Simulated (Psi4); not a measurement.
# Energy and gradient calculation of C$_{2}$H$_{6}$O$_{2}$

- system: C$_{2}$H$_{6}$O$_{2}$, SMILES OCCO
- method: r2SCAN/6-31G*, RKS (Psi4 1.11)

The geometry comes from this level: PBE0-D4/def2-TZVP.

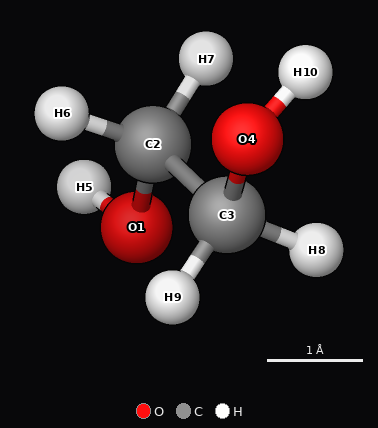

Figure 1. The structure as given in the input (ball-and-stick view, seen at a tilt; atoms are numbered from 1 in the order of the input).

The input (c2h6o2.json)
```
{
  "schema_name": "qcschema_input",
  "schema_version": 1,
  "molecule": {
    "schema_name": "qcschema_molecule",
    "schema_version": 2,
    "symbols": ["O", "C", "C", "O", "H", "H", "H", "H", "H", "H"],
    "geometry": [-3.27300565, 0.10355699, -0.44049516, -0.71960771, 0.86322689, -0.53176893, 0.80370052, -1.03670375, 0.97037436, 3.39659374, -0.42443249, 0.99853128, -4.28722166, 1.35739028, -1.26725034, -0.44030619, 2.74917357, 0.28572659, -0.01851932, 0.91198183, -2.49103698, 0.46109317, -2.93965796, 0.21958618, 0.17215405, -1.02215286, 2.9345557, 4.06234425, -0.65913647, -0.67312045],
    "molecular_charge": 0,
    "molecular_multiplicity": 1,
    "fix_symmetry": "c1"
  },
  "driver": "gradient",
  "model": {
    "method": "r2scan",
    "basis": "6-31G*"
  },
  "keywords": {
    "puream": true,
    "e_convergence": 1e-09,
    "d_convergence": 1e-08,
    "scf_type": "pk",
    "dft_radial_points": 99,
    "dft_spherical_points": 590,
    "scf_properties": ["DIPOLE", "WIBERG_LOWDIN_INDICES", "QUADRUPOLE"]
  }
}
```

Command:
```bash
psi4 --qcschema c2h6o2.json -n 1 --memory 1600MB
```

The program's output
```
Psi4 1.11 release

gradient() will perform analytic gradient computation.

   => Loading Basis Set <=

    Name: 6-31G*
    Role: ORBITAL
    Keyword: BASIS

         ---------------------------------------------------------
                                   SCF
                              RKS Reference
                        1 Threads,   1525 MiB Core
         ---------------------------------------------------------

  ==> Geometry <==

    Molecular point group: c1
    Full point group: C1

    Geometry (in Bohr), charge = 0, multiplicity = 1:

       Center              X                  Y                   Z               Mass
    ------------   -----------------  -----------------  -----------------  -----------------
         O           -3.320317005891     0.213385208004    -0.653106247289    15.994914619570
         C           -0.766919065891     0.973055108004    -0.744380017289    12.000000000000
         C            0.756389164109    -0.926875531996     0.757763272711    12.000000000000
         O            3.349282384109    -0.314604271996     0.785920192711    15.994914619570
         H           -4.334533015891     1.467218498004    -1.479861427289     1.007825032230
         H           -0.487617545891     2.859001788004     0.073115502711     1.007825032230
         H           -0.065830675891     1.021810048004    -2.703648067289     1.007825032230
         H            0.413781814109    -2.829829741996     0.006975092711     1.007825032230
         H            0.124842694109    -0.912324641996     2.721944612711     1.007825032230
         H            4.015032894109    -0.549308251996    -0.885731537289     1.007825032230

  Running in c1 symmetry.

  Rotational constants: A =      1.00964  B =      0.13316  C =      0.12428 [cm^-1]
  Rotational constants: A =  30268.28120  B =   3992.14214  C =   3725.95075 [MHz]
  Nuclear repulsion =  130.713669457143794

  Charge       = 0
  Multiplicity = 1
  Electrons    = 34
  Nalpha       = 17
  Nbeta        = 17

  ==> Algorithm <==

  SCF Algorithm Type is PK.
  DIIS enabled.
  MOM disabled.
  Fractional occupation disabled.
  Guess Type is SAD.
  Energy threshold   = 1.00e-09
  Density threshold  = 1.00e-08
  Integral threshold = 1.00e-12

  ==> Primary Basis <==

  Basis Set: 6-31G*
    Blend: 6-31G*
    Number of shells: 36
    Number of basis functions: 68
    Number of Cartesian functions: 72
    Spherical Harmonics?: true
    Max angular momentum: 2

  ==> DFT Potential <==

   => LibXC <=

    Version 7.1.2

   => Composite Functional: R2SCAN <=

    r2SCAN Meta-GGA XC Functional  (0.1021/acs.jpclett.0c02405)

    Deriv               =              1
    GGA                 =           TRUE
    Meta                =           TRUE

    Exchange Hybrid     =          FALSE
    MP2 Hybrid          =          FALSE

   => Exchange Functionals <=

    1.0000   XC_MGGA_X_R2SCAN

   => Correlation Functionals <=

    1.0000   XC_MGGA_C_R2SCAN

   => LibXC Density Thresholds  <==

    XC_MGGA_C_R2SCAN:  1.00E-15
    XC_MGGA_X_R2SCAN:  1.00E-11

   => Molecular Quadrature <=

    Radial Scheme          =       TREUTLER
    Pruning Scheme         =           NONE
    Nuclear Scheme         =       TREUTLER

    Blocking Scheme        =         OCTREE
    BS radius alpha        =              1
    Pruning alpha          =              1
    Radial Points          =             99
    Spherical Points       =            590
    Total Points           =         548664
    Total Blocks           =           3923
    Max Points             =            256
    Max Functions          =             67
    Weights Tolerance      =       1.00E-15

  ==> Integral Setup <==

  Using in-core PK algorithm.
   Calculation information:
      Number of atoms:                  10
      Number of AO shells:              36
      Number of primitives:             84
      Number of atomic orbitals:        72
      Number of basis functions:        68

      Integral cutoff                 1.00e-12
      Number of threads:                 1

  Performing in-core PK
  Using 5506062 doubles for integral storage.
  We computed 211458 shell quartets total.
  Whereas there are 222111 unique shell quartets.

  ==> DiskJK: Disk-Based J/K Matrices <==

    J tasked:                  Yes
    K tasked:                   No
    wK tasked:                  No
    Memory [MiB]:              163
    Schwarz Cutoff:          1E-12

  Cached 33.3% of DFT collocation blocks in 0.783 [GiB].

  Minimum eigenvalue in the overlap matrix is 5.5221066804E-03.
  Reciprocal condition number of the overlap matrix is 1.1147534194E-03.
    Using symmetric orthogonalization.

  ==> Pre-Iterations <==

  SCF Guess: Superposition of Atomic Densities via on-the-fly atomic UHF (no occupation information).

   -------------------------
    Irrep   Nso     Nmo
   -------------------------
     A         68      68
   -------------------------
    Total      68      68
   -------------------------

  ==> Iterations <==

                        Total Energy        Delta E     RMS |[F,P]|

   @RKS iter SAD:  -229.62004731851778   -2.29620e+02   0.00000e+00
   @RKS iter   1:  -229.82067263877357   -2.00625e-01   1.16396e-02 DIIS/ADIIS
   @RKS iter   2:  -229.60031028377452    2.20362e-01   1.59860e-02 DIIS/ADIIS
   @RKS iter   3:  -230.09566527080671   -4.95355e-01   1.31905e-03 DIIS/ADIIS
   @RKS iter   4:  -230.09841652800046   -2.75126e-03   6.40483e-04 DIIS/ADIIS
   @RKS iter   5:  -230.09925157977739   -8.35052e-04   6.44975e-05 DIIS
   @RKS iter   6:  -230.09925985648894   -8.27671e-06   1.26518e-05 DIIS
   @RKS iter   7:  -230.09926015393185   -2.97443e-07   4.39799e-06 DIIS
   @RKS iter   8:  -230.09926018769235   -3.37605e-08   2.00306e-06 DIIS
   @RKS iter   9:  -230.09926019473033   -7.03798e-09   3.61816e-07 DIIS
   @RKS iter  10:  -230.09926019495836   -2.28027e-10   1.19555e-07 DIIS
   @RKS iter  11:  -230.09926019498849   -3.01270e-11   1.62480e-08 DIIS
   @RKS iter  12:  -230.09926019498891   -4.26326e-13   1.68619e-09 DIIS
  Energy and wave function converged.

  ==> Post-Iterations <==

   Electrons on quadrature grid:
      Ntotal   =   34.0000006951 ; deviation = 6.951e-07

    Orbital Energies [Eh]
    ---------------------

    Doubly Occupied:

       1A    -18.963404     2A    -18.961856     3A    -10.081689
       4A    -10.077499     5A     -0.990438     6A     -0.979264
       7A     -0.700037     8A     -0.583170     9A     -0.494015
      10A     -0.462219    11A     -0.424206    12A     -0.391851
      13A     -0.359946    14A     -0.308765    15A     -0.287587
      16A     -0.232254    17A     -0.229106

    Virtual:

      18A      0.062175    19A      0.082315    20A      0.136703
      21A      0.150288    22A      0.157294    23A      0.190919
      24A      0.203887    25A      0.231865    26A      0.248573
      27A      0.528511    28A      0.570324    29A      0.577781
      30A      0.591183    31A      0.662747    32A      0.720671
      33A      0.800616    34A      0.811066    35A      0.860290
      36A      0.872899    37A      0.891486    38A      0.914741
      39A      0.977158    40A      0.989069    41A      0.993003
      42A      1.046665    43A      1.077754    44A      1.146634
      45A      1.238780    46A      1.374750    47A      1.445597
      48A      1.478438    49A      1.618598    50A      1.648796
      51A      1.707582    52A      1.717732    53A      1.824271
      54A      1.844381    55A      1.963200    56A      2.020008
      57A      2.072782    58A      2.088797    59A      2.172848
      60A      2.286583    61A      2.334431    62A      2.444464
      63A      2.485007    64A      2.507439    65A      2.589213
      66A      2.645235    67A      2.907037    68A      2.924775

    Final Occupation by Irrep:
              A
    DOCC [    17 ]
    NA   [    17 ]
    NB   [    17 ]

  @RKS Final Energy:  -230.09926019498891

   => Energetics <=

    Nuclear Repulsion Energy =            130.7136694571437943
    One-Electron Energy =                -572.9235383200124261
    Two-Electron Energy =                 242.3200032304831666
    DFT Exchange-Correlation Energy =     -30.2093945626034497
    Empirical Dispersion Energy =           0.0000000000000000
    VV10 Nonlocal Energy =                  0.0000000000000000
    Total Energy =                       -230.0992601949889149

Computation Completed

Properties will be evaluated at   0.000000,   0.000000,   0.000000 [a0]

Properties computed using the SCF density matrix

 Multipole Moments:

 ------------------------------------------------------------------------------------
     Multipole            Electronic (a.u.)      Nuclear  (a.u.)        Total (a.u.)
 ------------------------------------------------------------------------------------

 L = 1.  Multiply by 2.5417464519 to convert [e a0] to [Debye]
 Dipole X            :          0.0077048           -0.1657802           -0.1580755
 Dipole Y            :         -0.1636734            0.5238926            0.3602193
 Dipole Z            :          0.3158599           -1.1243947           -0.8085349
 Magnitude           :                                                    0.8991520

 L = 2.  Multiply by 1.3450342976 to convert [e a0^2] to [Debye ang]
 Quadrupole XX       :       -238.7429931          220.2368878          -18.5061052
 Quadrupole XY       :         31.3088416          -34.0930321           -2.7841905
 Quadrupole XZ       :        -50.1168148           48.6138650           -1.5029498
 Quadrupole YY       :        -50.0359853           32.5044090          -17.5315762
 Quadrupole YZ       :         17.7601972          -18.3943399           -0.6341427
 Quadrupole ZZ       :        -50.3339070           32.8221874          -17.5117196
 Traceless XX        :       -125.7053646          125.0490598           -0.6563049
 Traceless YY        :         63.0016432          -62.6834190            0.3182241
 Traceless ZZ        :         62.7037214          -62.3656407            0.3380807

 ------------------------------------------------------------------------------------

  Wiberg Bond Indices using Orthogonal Lowdin Orbitals:

  Irrep: 1 Size: 10 x 10

                 1                   2                   3                   4                   5

    1     0.00000000000000     1.22591138194596     0.06354466802135     0.01815317929688     0.87175205205778
    2     1.22591138194596     0.00000000000000     1.08166614573891     0.08370936360568     0.02735349188394
    3     0.06354466802135     1.08166614573891     0.00000000000000     1.23775213586299     0.01136008997229
    4     0.01815317929688     0.08370936360568     1.23775213586299     0.00000000000000     0.00257348635685
    5     0.87175205205778     0.02735349188394     0.01136008997229     0.00257348635685     0.00000000000000
    6     0.03855826964349     0.91372968533386     0.02310625122343     0.00383372705188     0.00259560046227
    7     0.04077521401112     0.91314847536850     0.02332854755390     0.00361580913174     0.00196093595584
    8     0.00395803533688     0.02364455498338     0.91294399874154     0.03770986635449     0.00025361289652
    9     0.00339253858402     0.02279879574943     0.91242206803508     0.02714972697572     0.00014415285347
   10     0.00122706568069     0.00308221536277     0.02440034313401     0.87546240138455     0.00008590612395

                 6                   7                   8                   9                  10

    1     0.03855826964349     0.04077521401112     0.00395803533688     0.00339253858402     0.00122706568069
    2     0.91372968533386     0.91314847536850     0.02364455498338     0.02279879574943     0.00308221536277
    3     0.02310625122343     0.02332854755390     0.91294399874154     0.91242206803508     0.02440034313401
    4     0.00383372705188     0.00361580913174     0.03770986635449     0.02714972697572     0.87546240138455
    5     0.00259560046227     0.00196093595584     0.00025361289652     0.00014415285347     0.00008590612395
    6     0.00000000000000     0.00737537700015     0.01503182914968     0.00295346796973     0.00005045335254
    7     0.00737537700015     0.00000000000000     0.00260137558448     0.01459588350165     0.00223540025597
    8     0.01503182914968     0.00260137558448     0.00000000000000     0.00783424035443     0.00270270339003
    9     0.00295346796973     0.01459588350165     0.00783424035443     0.00000000000000     0.01272500691352
   10     0.00005045335254     0.00223540025597     0.00270270339003     0.01272500691352     0.00000000000000

  Atomic Valences:

 #  #
 Irrep: 1
      1:    2.267272404578184
      2:    4.295044109972431
      3:    4.290524248283503
      4:    2.289959696020778
      5:    0.918079328562906
      6:    1.007234661187030
      7:    1.009637018363363
      8:    1.006680216791431
      9:    1.004015880937042
     10:    0.921971495598030

	total time  =         35 seconds =       0.58 minutes

         ------------------------------------------------------------
                                   SCF GRAD
         ------------------------------------------------------------

  ==> Geometry <==

    Molecular point group: c1
    Full point group: C1

    Geometry (in Bohr), charge = 0, multiplicity = 1:

       Center              X                  Y                   Z               Mass
    ------------   -----------------  -----------------  -----------------  -----------------
         O           -3.320317005891     0.213385208004    -0.653106247289    15.994914619570
         C           -0.766919065891     0.973055108004    -0.744380017289    12.000000000000
         C            0.756389164109    -0.926875531996     0.757763272711    12.000000000000
         O            3.349282384109    -0.314604271996     0.785920192711    15.994914619570
         H           -4.334533015891     1.467218498004    -1.479861427289     1.007825032230
         H           -0.487617545891     2.859001788004     0.073115502711     1.007825032230
         H           -0.065830675891     1.021810048004    -2.703648067289     1.007825032230
         H            0.413781814109    -2.829829741996     0.006975092711     1.007825032230
         H            0.124842694109    -0.912324641996     2.721944612711     1.007825032230
         H            4.015032894109    -0.549308251996    -0.885731537289     1.007825032230

  Nuclear repulsion =  130.713669457143794

  ==> Basis Set <==

  Basis Set: 6-31G*
    Blend: 6-31G*
    Number of shells: 36
    Number of basis functions: 68
    Number of Cartesian functions: 72
    Spherical Harmonics?: true
    Max angular momentum: 2

  ==> DirectJKGrad: Integral-Direct SCF Gradients <==

    Gradient:                    1
    J tasked:                  Yes
    K tasked:                   No
    wK tasked:                  No
    Integrals threads:           1
    Schwarz Cutoff:          1E-12

  ==> DFT Potential <==

   => LibXC <=

    Version 7.1.2

   => Composite Functional: R2SCAN <=

    r2SCAN Meta-GGA XC Functional  (0.1021/acs.jpclett.0c02405)

    Deriv               =              1
    GGA                 =           TRUE
    Meta                =           TRUE

    Exchange Hybrid     =          FALSE
    MP2 Hybrid          =          FALSE

   => Exchange Functionals <=

    1.0000   XC_MGGA_X_R2SCAN

   => Correlation Functionals <=

    1.0000   XC_MGGA_C_R2SCAN

   => LibXC Density Thresholds  <==

    XC_MGGA_C_R2SCAN:  1.00E-15
    XC_MGGA_X_R2SCAN:  1.00E-11

   => Molecular Quadrature <=

    Radial Scheme          =       TREUTLER
    Pruning Scheme         =           NONE
    Nuclear Scheme         =       TREUTLER

    Blocking Scheme        =         OCTREE
    BS radius alpha        =              1
    Pruning alpha          =              1
    Radial Points          =             99
    Spherical Points       =            590
    Total Points           =         548664
    Total Blocks           =           3923
    Max Points             =            256
    Max Functions          =             67
    Weights Tolerance      =       1.00E-15

  -Total Gradient:
     Atom            X                  Y                   Z
    ------   -----------------  -----------------  -----------------
       1        0.001398535030     0.010223398566    -0.005694701485
       2        0.001367668257    -0.003149226962     0.001775566369
       3        0.000970206869     0.002650674928     0.000200188947
       4       -0.003753503675    -0.004053416256    -0.010273366649
       5        0.003379810078    -0.006650615779     0.004171971847
       6       -0.001573916434    -0.003262341276    -0.001233089837
       7       -0.002472521887    -0.000505574236     0.003477062556
       8        0.001538886692     0.003316048134     0.001244568593
       9        0.000469540653    -0.000177066425    -0.002291402230
      10       -0.001341606055     0.001667776832     0.008494645851

	total time  =          5 seconds =       0.08 minutes

    Psi4 run time: 0:00:39.47
```

File result.json
```
{
 "driver": "gradient",
 "model": {
  "method": "r2scan",
  "basis": "6-31G*"
 },
 "success": true,
 "return_result": [0.001398535030323389, 0.010223398565834707, -0.0056947014845357136, 0.0013676682566194798, -0.0031492269616286324, 0.0017755663685286023, 0.0009702068687800283, 0.0026506749281855445, 0.00020018894709016716, -0.003753503675435116, -0.004053416256403208, -0.010273366649268811, 0.0033798100779941775, -0.006650615778697716, 0.0041719718471795175, -0.0015739164342231486, -0.003262341276045605, -0.0012330898367153564, -0.002472521886662374, -0.000505574236064607, 0.003477062556481947, 0.0015388866921520403, 0.0033160481340391845, 0.0012445685929896588, 0.00046954065283390245, -0.0001770664249601257, -0.0022914022300288273, -0.0013416060552583764, 0.0016677768316368177, 0.00849464585120041],
 "properties": {
  "calcinfo_nbasis": 68,
  "calcinfo_nmo": 68,
  "calcinfo_nalpha": 17,
  "calcinfo_nbeta": 17,
  "calcinfo_natom": 10,
  "nuclear_repulsion_energy": 130.7136694571438,
  "return_energy": -230.09926019498891,
  "return_gradient": [0.001398535030323389, 0.010223398565834707, -0.0056947014845357136, 0.0013676682566194798, -0.0031492269616286324, 0.0017755663685286023, 0.0009702068687800283, 0.0026506749281855445, 0.00020018894709016716, -0.003753503675435116, -0.004053416256403208, -0.010273366649268811, 0.0033798100779941775, -0.006650615778697716, 0.0041719718471795175, -0.0015739164342231486, -0.003262341276045605, -0.0012330898367153564, -0.002472521886662374, -0.000505574236064607, 0.003477062556481947, 0.0015388866921520403, 0.0033160481340391845, 0.0012445685929896588, 0.00046954065283390245, -0.0001770664249601257, -0.0022914022300288273, -0.0013416060552583764, 0.0016677768316368177, 0.00849464585120041],
  "scf_one_electron_energy": -572.9235383200124,
  "scf_two_electron_energy": 242.32000323048317,
  "scf_xc_energy": -30.20939456260345,
  "scf_dipole_moment": [-0.15807545254727362, 0.3602192582720901, -0.8085348572074421],
  "scf_total_energy": -230.09926019498891,
  "scf_total_gradient": [0.001398535030323389, 0.010223398565834707, -0.0056947014845357136, 0.0013676682566194798, -0.0031492269616286324, 0.0017755663685286023, 0.0009702068687800283, 0.0026506749281855445, 0.00020018894709016716, -0.003753503675435116, -0.004053416256403208, -0.010273366649268811, 0.0033798100779941775, -0.006650615778697716, 0.0041719718471795175, -0.0015739164342231486, -0.003262341276045605, -0.0012330898367153564, -0.002472521886662374, -0.000505574236064607, 0.003477062556481947, 0.0015388866921520403, 0.0033160481340391845, 0.0012445685929896588, 0.00046954065283390245, -0.0001770664249601257, -0.0022914022300288273, -0.0013416060552583764, 0.0016677768316368177, 0.00849464585120041],
  "scf_iterations": 12
 }
}
```

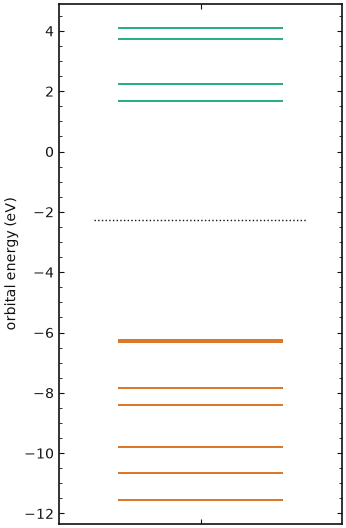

Figure 2. Orbital energies near the frontier; the dotted line parts filled from empty levels, and levels within 0.02 eV of each other stand side by side. Highest filled −6.23 eV, lowest empty 1.69 eV, 7.92 eV apart.

Results in brief

```tsv
quantity	value
outcome	converged
total energy	−230.099260 hartree
basis functions	68
largest force	0.606 eV/Å
HOMO	−6.23 eV
LUMO	1.69 eV
dipole moment	2.29 D
hardware	1 thread of Intel Xeon (Sapphire Rapids), 16 GiB of memory available, shared host
wall time	41 s
peak memory	1.1 GiB
```
